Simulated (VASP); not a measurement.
# InP: G0W0 gap of a sheet against vacuum, part 2 of 5

How does the G0W0 gap of a single sheet of InP depend on the vacuum between its repeats?

VASP 6.6.1, plane waves and PAW; the level of theory is named at each step.

So far. Step 2 (Relaxation): At PBE, with these data sets, the largest force is down to 0.0074 eV/Å. The lattice constant was typed and isn't relaxed: the sheet is compressed, by 3.8 N/m.

## (3) Ground state

This step: PBE; plane waves and PAW (In_d_GW, P_GW) (VASP 6.6.1).

The orbitals come from a self-consistent PBE run with a tight EDIFF and a narrow smearing. KPOINTS_OPT adds the bands along a path, which shows whether the mesh holds the band edges.

INCAR reads:

```
SYSTEM = InP
PREC = Accurate
ENCUT = 300
EDIFF = 1E-08
NELM = 100
ISMEAR = 0
SIGMA = 0.01
LREAL = .FALSE.
ALGO = Normal
GGA = PE
NBANDS = 15
LORBIT = 11
LWAVE = .TRUE.
LCHARG = .FALSE.
KPAR = 8
```

POSCAR reads:

```
InP
1.0
    3.9977842103      0.0000000000      0.0000000000
   -1.9988921052      3.4621826850      0.0000000000
    0.0000000000      0.0000000000      8.0000000000
In P
1 1
Direct
    0.3333333333      0.6666666667      0.4544083064
    0.6666666667      0.3333333333      0.5455916936
```

KPOINTS reads:

```
Automatic mesh
0
Gamma
9 9 1
0 0 0
```

KPOINTS_OPT reads:

```
Line mode
12
Line-mode
Reciprocal
  0.00000000   0.00000000   0.00000000 GAMMA
  0.50000000   0.00000000   0.00000000 M

  0.50000000   0.00000000   0.00000000 M
  0.33333333   0.33333333   0.00000000 K

  0.33333333   0.33333333   0.00000000 K
  0.00000000   0.00000000   0.00000000 GAMMA

  0.00000000   0.00000000   0.00000000 GAMMA
  0.00000000   0.00000000   0.50000000 A

  0.00000000   0.00000000   0.50000000 A
  0.50000000   0.00000000   0.50000000 L

  0.50000000   0.00000000   0.50000000 L
  0.33333333   0.33333333   0.50000000 H

  0.33333333   0.33333333   0.50000000 H
  0.00000000   0.00000000   0.50000000 A

  0.50000000   0.00000000   0.50000000 L
  0.50000000   0.00000000   0.00000000 M

  0.33333333   0.33333333   0.00000000 K
  0.33333333   0.33333333   0.50000000 H
```

The projector-augmented-wave data sets are In_d_GW and P_GW (PBE family, release 64).

The run is started by

```
> mpirun -np 8 vasp_std
```

The program printed:

```text
[banner, memory and clock lines left out]
running    8 mpi-ranks, on    1 nodes
 distrk:  each k-point on    1 cores,    8 groups
 distr:  one band on    1 cores,    1 groups

 POSCAR found type information on POSCAR InP
 POSCAR found :  2 types and       2 ions
 [... a notice as in an earlier step ...]

 LDA part: xc-table for (Slater+PW92), standard interpolation
 POSCAR, INCAR and KPOINTS ok, starting setup
 FFT: planning ... GRIDC
 FFT: planning ... GRID_SOFT
 FFT: planning ... GRID
 WAVECAR not read
 entering main loop
       N       E                     dE             d eps       ncg     rms          rms(c)
DAV:   1     0.135250044737E+03    0.13525E+03   -0.55859E+03   444   0.125E+03
DAV:   2     0.108056175350E+02   -0.12444E+03   -0.11423E+03   482   0.399E+02
DAV:   3    -0.655868212783E+01   -0.17364E+02   -0.17264E+02   593   0.172E+02
DAV:   4    -0.803313678607E+01   -0.14745E+01   -0.14737E+01   525   0.427E+01
DAV:   5    -0.808010682576E+01   -0.46970E-01   -0.46968E-01   617   0.837E+00    0.691E+00
DAV:   6    -0.738116229997E+01    0.69894E+00   -0.14378E+00   699   0.341E+01    0.354E+00
DAV:   7    -0.731734903958E+01    0.63813E-01   -0.31610E-01   579   0.626E+00    0.134E+00
DAV:   8    -0.730371603412E+01    0.13633E-01   -0.34502E-02   610   0.482E+00    0.201E-01
DAV:   9    -0.730237422293E+01    0.13418E-02   -0.90805E-03   603   0.240E+00    0.142E-01
DAV:  10    -0.730370262505E+01   -0.13284E-02   -0.17289E-03   574   0.840E-01    0.554E-02
DAV:  11    -0.730424994490E+01   -0.54732E-03   -0.14538E-03   416   0.218E-01    0.510E-02
DAV:  12    -0.730430812536E+01   -0.58180E-04   -0.19440E-04   511   0.128E-01    0.144E-02
DAV:  13    -0.730432981031E+01   -0.21685E-04   -0.36082E-05   527   0.605E-02    0.839E-03
DAV:  14    -0.730436445554E+01   -0.34645E-04   -0.98925E-06   513   0.398E-02    0.267E-03
DAV:  15    -0.730436610913E+01   -0.16536E-05   -0.93038E-07   577   0.123E-02    0.101E-03
DAV:  16    -0.730436634700E+01   -0.23788E-06   -0.27630E-07   566   0.580E-03    0.439E-04
DAV:  17    -0.730436635436E+01   -0.73544E-08   -0.20948E-08   463   0.242E-03
   1 F= -.73043664E+01 E0= -.73043664E+01  d E =-.201308E-33
 Start KPOINTS_OPT (optional k-point list driver)
k-point batch [1-12\108]
       N       E                     dE             ncg
DAV:   1    -0.516995921423E+03   -0.29839E+04      437
DAV:   2    -0.204306815220E+04   -0.15261E+04      555
DAV:   3    -0.222360244752E+04   -0.18053E+03      543
DAV:   4    -0.224192066569E+04   -0.18318E+02      536
DAV:   5    -0.224397265815E+04   -0.20520E+01      591
DAV:   6    -0.224400538428E+04   -0.32726E-01      561
DAV:   7    -0.224400623387E+04   -0.84959E-03      596
DAV:   8    -0.224400626180E+04   -0.27928E-04      533
DAV:   9    -0.224400626322E+04   -0.14215E-05      597
DAV:  10    -0.224400626329E+04   -0.71031E-07      524
DAV:  11    -0.224400626330E+04   -0.57325E-08      428
[...]
k-point batch [97-108\108]
       N       E                     dE             ncg
DAV:   1    -0.511903706492E+03   -0.59467E+04      416
DAV:   2    -0.204980553276E+04   -0.15379E+04      460
DAV:   3    -0.228233646114E+04   -0.23253E+03      632
DAV:   4    -0.229521139722E+04   -0.12875E+02      574
DAV:   5    -0.229590674832E+04   -0.69535E+00      612
DAV:   6    -0.229593703448E+04   -0.30286E-01      582
DAV:   7    -0.229593750646E+04   -0.47199E-03      603
DAV:   8    -0.229593752899E+04   -0.22525E-04      576
DAV:   9    -0.229593752985E+04   -0.85932E-06      596
DAV:  10    -0.229593752990E+04   -0.49331E-07      482
DAV:  11    -0.229593752990E+04   -0.13765E-08      383
 writing wavefunctions
```

It took 19 s on 8 MPI ranks of AMD EPYC 7R43, shared host; peak memory 1.2 GiB.

OUTCAR, selected parts (step 3):

```text
The static configuration has the point symmetry C_3v.

 Found     12 irreducible k-points:

   k-points           NKPTS =     12   k-points in BZ     NKDIM =     12   number of bands    NBANDS=     15

   dimension x,y,z NGX =    24 NGY =   24 NGZ =   48
   dimension x,y,z NGXF=    48 NGYF=   48 NGZF=   96

   ENCUT  =  300.0 eV  22.05 Ry    4.70 a.u.   5.65  5.65 11.30*2*pi/ulx,y,z

   NELECT =      18.0000    total number of electrons

 E-fermi :  -0.7227

 k-point     1 :       0.0000    0.0000    0.0000
  band No.  band energies     occupation
    ...
      5     -14.8001      2.00000
      6     -11.5144      2.00000
      7      -3.6257      2.00000
      8      -0.8056      2.00000
      9      -0.8056      2.00000
     10       0.7421      0.00000
     11       2.2346      0.00000
     12       4.4193      0.00000
     13       4.4193      0.00000
     14       4.7371      0.00000
    ...

 k-point     2 :       0.1111    0.0000    0.0000
  band No.  band energies     occupation
    ...
      5     -14.7959      2.00000
      6     -11.3855      2.00000
      7      -3.5754      2.00000
      8      -1.7406      2.00000
      9      -1.0406      2.00000
     10       1.1004      0.00000
     11       2.7272      0.00000
     12       4.1284      0.00000
     13       4.7798      0.00000
     14       4.8343      0.00000
    ...

  Total        3.1659109      3.1659109      0.0486048     -0.0000000      0.0000000      0.0000000
  in kB       45.8089092     45.8089092      0.7032838     -0.0000000      0.0000000      0.0000000
  external PRESSURE =      30.7737007 kB  Pullay stress =       0.0000000 kB

  energy-cutoff  :      300.00
  volume of cell :      110.73
      direct lattice vectors                 reciprocal lattice vectors
     3.997784210  0.000000000  0.000000000     0.250138564  0.144417567  0.000000000
    -1.998892105  3.462182685  0.000000000     0.000000000  0.288835134  0.000000000
     0.000000000  0.000000000  8.000000000     0.000000000  0.000000000  0.125000000

 POSITION                                       TOTAL-FORCE (eV/Angst)
 -----------------------------------------------------------------------------------
     -0.00000      2.30812      3.63527        -0.000000     -0.000000     -0.005387
      1.99889      1.15406      4.36473         0.000000      0.000000      0.005387
 -----------------------------------------------------------------------------------
    total drift:                                0.000001     -0.000000     -0.001304

  FREE ENERGIE OF THE ION-ELECTRON SYSTEM (eV)
  ---------------------------------------------------
  free  energy   TOTEN  =        -7.3043663544 eV

  energy  without entropy=       -7.3043663544  energy(sigma->0) =       -7.30436635

 total charge
# of ion       s       p       d       f       tot
--------------------------------------------------
    1        0.855   0.707  10.052   0.023  11.637
    2        1.169   1.677   0.036   0.000   2.883
--------------------------------------------------
tot          2.025   2.385  10.089   0.023  14.520

[... 2 parts as in an earlier step ...]

[... 7 further parts left out ...]
```

Numbers from this step:

- free energy (TOTEN): -7.304 eV
- Fermi energy: -0.7227 eV
- least gap on mesh and path: 1.487 eV
- least direct gap on mesh and path: 1.547 eV

The highest empty bands on the path are converged less tightly, to about 0.1 eV. The electronic bands at the labelled points (eV, zero at the valence-band top; v1 is the highest filled band, c1 the lowest empty one):

```csv
point,v4,v3,v2,v1,c1,c2,c3,c4
Γ,-10.71,-2.82,0.00,0.00,1.55,3.04,5.22,5.22
M,-9.05,-5.53,-1.49,-0.97,1.52,2.97,5.50,6.26
K,-8.72,-5.45,-3.22,-0.53,1.59,4.79,6.23,6.35
Γ,-10.71,-2.82,0.00,0.00,1.55,3.04,5.22,5.22
A,-10.71,-2.84,0.00,0.00,1.74,3.24,4.61,5.23
L,-9.05,-5.53,-1.49,-0.98,1.49,2.97,5.76,7.31
H,-8.72,-5.45,-3.22,-0.54,1.56,4.66,6.34,6.67
A,-10.71,-2.84,0.00,0.00,1.74,3.24,4.61,5.23
jump to L,-9.05,-5.53,-1.49,-0.98,1.49,2.97,5.76,7.31
M,-9.05,-5.53,-1.49,-0.97,1.52,2.97,5.50,6.26
jump to K,-8.72,-5.45,-3.22,-0.53,1.59,4.79,6.23,6.35
H,-8.72,-5.45,-3.22,-0.54,1.56,4.66,6.34,6.67
```

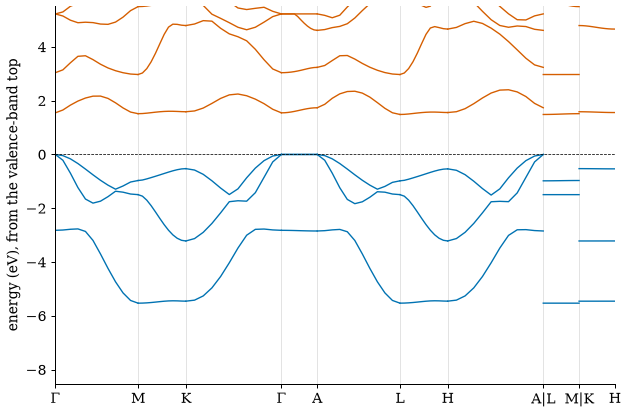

Electronic bands along the path; lines of filled and empty bands in two colours.

The cell has a gap of 1.49 eV on mesh and path; the in-plane stress times the cell height is +3.7 N/m (compression positive), so the typed lattice constant isn't this level's equilibrium. Spin-orbit coupling is left out, which can shift or reorder these edges.

## (4) Empty bands, box 8 Å

ALGO = Exact makes the empty bands from the converged ground state in one step. LOPTICS writes the k-derivatives of the orbitals (WAVEDER), which give the long-wavelength limit of the screening.

INCAR reads:

```
SYSTEM = InP
PREC = Accurate
ENCUT = 300
ISMEAR = 0
SIGMA = 0.01
LREAL = .FALSE.
GGA = PE
NBANDS = 216
ALGO = Exact
NELM = 1
LWAVE = .TRUE.
LCHARG = .FALSE.
LOPTICS = .TRUE.
NEDOS = 1000
CSHIFT = 0.1
```

POSCAR is that of step 3.

KPOINTS is that of step 3.

The run is started by

```
> mpirun -np 8 vasp_std
```

The program printed:

```text
[banner, memory and clock lines left out]
running    8 mpi-ranks, on    1 nodes
 distrk:  each k-point on    8 cores,    1 groups
 distr:  one band on    1 cores,    8 groups

 POSCAR found type information on POSCAR InP
 POSCAR found :  2 types and       2 ions
 [... a notice as in an earlier step ...]

 LDA part: xc-table for (Slater+PW92), standard interpolation
 found WAVECAR, reading the header
  number of bands has changed, file:    15 present:   216
  trying to continue reading WAVECAR, but it might fail
 POSCAR, INCAR and KPOINTS ok, starting setup
 FFT: planning ... GRIDC
 FFT: planning ... GRID_SOFT
 FFT: planning ... GRID
 reading WAVECAR
 random initialization beyond band           15
 the WAVECAR file was read successfully
 initial charge from wavefunction
 entering main loop
       N       E                     dE             d eps       ncg     rms          rms(c)
DIA:   1    -0.730436636586E+01   -0.73044E+01    0.00000E+00     0   0.000E+00
   1 F= -.73043664E+01 E0= -.73043664E+01  d E =-.212423E-17
 writing wavefunctions
 optical routines
 imaginary and real dielectric function
 recalculating local potential from charge density
 direction            1
 direction            2
 direction            3
```

Elapsed: 17 s, on 8 MPI ranks; peak memory 1.4 GiB; 2.2 min of CPU time.

Parts of OUTCAR (step 4):

```text
The static configuration has the point symmetry C_3v.

 Found     12 irreducible k-points:

   k-points           NKPTS =     12   k-points in BZ     NKDIM =     12   number of bands    NBANDS=    216

   NELECT =      18.0000    total number of electrons

 E-fermi :  -0.7491

 k-point     1 :       0.0000    0.0000    0.0000
  band No.  band energies     occupation
    ...
      5     -14.8001      2.00000
      6     -11.5143      2.00000
      7      -3.6256      2.00000
      8      -0.8055      2.00000
      9      -0.8055      2.00000
     10       0.7420      0.00000
     11       2.2344      0.00000
     12       4.4194      0.00000
     13       4.4194      0.00000
     14       4.7367      0.00000
    ...

 k-point     2 :       0.1111    0.0000    0.0000
  band No.  band energies     occupation
    ...
      5     -14.7959      2.00000
      6     -11.3854      2.00000
      7      -3.5753      2.00000
      8      -1.7405      2.00000
      9      -1.0405      2.00000
     10       1.1003      0.00000
     11       2.7271      0.00000
     12       4.1284      0.00000
     13       4.7796      0.00000
     14       4.8344      0.00000
    ...

  Total        3.1655560      3.1655560      0.0471973     -0.0000000      0.0000000      0.0000000
  in kB       45.8037739     45.8037739      0.6829177     -0.0000000      0.0000000      0.0000000
  external PRESSURE =      30.7634885 kB  Pullay stress =       0.0000000 kB

 POSITION                                       TOTAL-FORCE (eV/Angst)
 -----------------------------------------------------------------------------------
     -0.00000      2.30812      3.63527         0.000000     -0.000000     -0.005508
      1.99889      1.15406      4.36473        -0.000000      0.000000      0.005508
 -----------------------------------------------------------------------------------
    total drift:                                0.000001     -0.000000     -0.001428

  FREE ENERGIE OF THE ION-ELECTRON SYSTEM (eV)
  ---------------------------------------------------
  free  energy   TOTEN  =        -7.3043663659 eV

  energy  without entropy=       -7.3043663659  energy(sigma->0) =       -7.30436637

 plasma frequency squared (from intraband transitions) (eV^2)
  --------------------------------------------------------------------------------------
       0.000      -0.000       0.000
      -0.000       0.000      -0.000
       0.000      -0.000       0.000

[... 7 parts as in an earlier step ...]

[... 5 further parts left out ...]
```

WAVECAR now holds 216 bands for 18 electrons.

(Continued in part 3 of 5.)

[Lines on the potential files, build, host, timing and source positions are cut from VASP's logs without a mark.]

[Logs are printed without paths, hosts, clocks, repeated set-up lines and the standing remarks that a program may print on its own settings, such as how far it seeks lower states.]

[Hosts, paths, dates, database ids (printed as entryN), source tags and the programs' standing remarks are cut or masked in the printed files.]

[Pressures printed for these runs are not shown converged in the cutoff: they can be off by several GPa and have the wrong sign.]

[In band tables of VASP the shares of atoms and orbitals are scaled to a sum of 1 inside the atoms' spheres.]
